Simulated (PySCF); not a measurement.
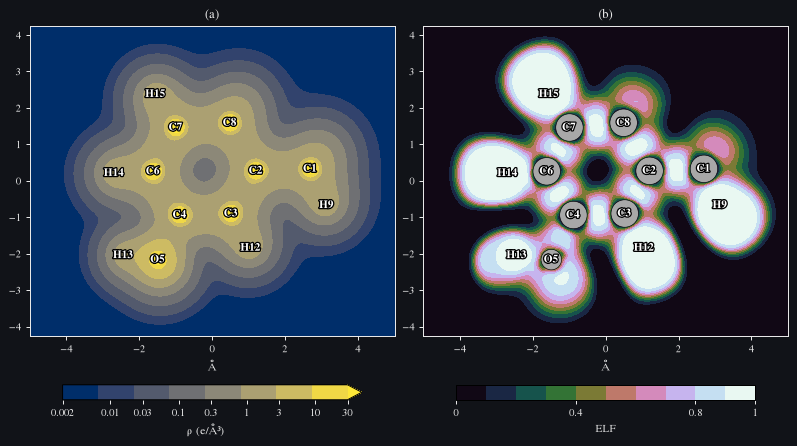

*C$_{7}$H$_{9}$O (SMILES CC1=CC(O)=C[CH]C1) (doublet). (a) electron density; (b) electron localisation function on the plane of atoms C8, C7 and H15. Grey discs cover the atomic cores in the ELF map.*

Geometry: GFN2-xTB.

Level of theory: PySCF 2.14.0, density-fitted response routines, UKS B3LYP, pcH-1 on C H O, non-relativistic, mean-field spin-orbit, GIAO.

```yaml
atoms:
  - { symbol: C, position_ang: [-2.0576, -1.2008, -0.2624] }
  - { symbol: C, position_ang: [-0.7769, -0.4516, -0.0987] }
  - { symbol: C, position_ang: [0.4312, -1.0210, -0.3304] }
  - { symbol: C, position_ang: [1.6338, -0.3053, -0.1731] }
  - { symbol: O, position_ang: [2.8080, -0.9569, -0.4255] }
  - { symbol: C, position_ang: [1.5975, 1.0395, 0.2328] }
  - { symbol: C, position_ang: [0.4207, 1.6649, 0.4789] }
  - { symbol: C, position_ang: [-0.8955, 0.9773, 0.3393] }
  - { symbol: H, position_ang: [-1.8743, -2.2236, -0.5795] }
  - { symbol: H, position_ang: [-2.6125, -1.2209, 0.6771] }
  - { symbol: H, position_ang: [-2.6942, -0.7143, -1.0034] }
  - { symbol: H, position_ang: [0.5046, -2.0511, -0.6458] }
  - { symbol: H, position_ang: [3.5455, -0.3534, -0.2778] }
  - { symbol: H, position_ang: [2.5321, 1.5760, 0.3472] }
  - { symbol: H, position_ang: [0.4023, 2.6986, 0.7892] }
  - { symbol: H, position_ang: [-1.5294, 1.5300, -0.3740] }
  - { symbol: H, position_ang: [-1.4423, 1.0248, 1.2960] }
```

**What do the fields say about this system?**

Atoms in the plane: C, O and H.
C–C (1.36 Å): ρ at the midpoint is about 2.2 e/Å³; the ELF peaks at about 0.95 between the atoms; a covalent bond.
C–O (1.37 Å): the density is about 2.3 e/Å³ at the midpoint, with its minimum of 1.9 e/Å³ about 0.5 Å from C; the ELF peaks at about 0.90 between the atoms (a shared but strongly polarised pair).
O–H (0.96 Å): ρ at the midpoint is about 3.7 e/Å³; the ELF climbs to about 1 towards the hydrogen, as it does in any bond to H; an ordinary covalent bond to hydrogen.
C–C (1.41 Å): ρ at the midpoint is about 2.1 e/Å³; the ELF peaks at about 0.95 between the atoms (a covalent bond).
C–C (1.49 Å): ρ at the midpoint is about 1.7 e/Å³; the ELF peaks at about 0.95 between the atoms, as expected for a shared electron pair.
The ELF also peaks beside O5, away from the bonds: non-bonding electrons, paired or unpaired.

The PySCF run behind this (17 atoms in its input) took 75 s (wall time) on one thread of Arm Neoverse V2, with a peak memory of 0.97 GiB. The host was shared, so the time is rough.
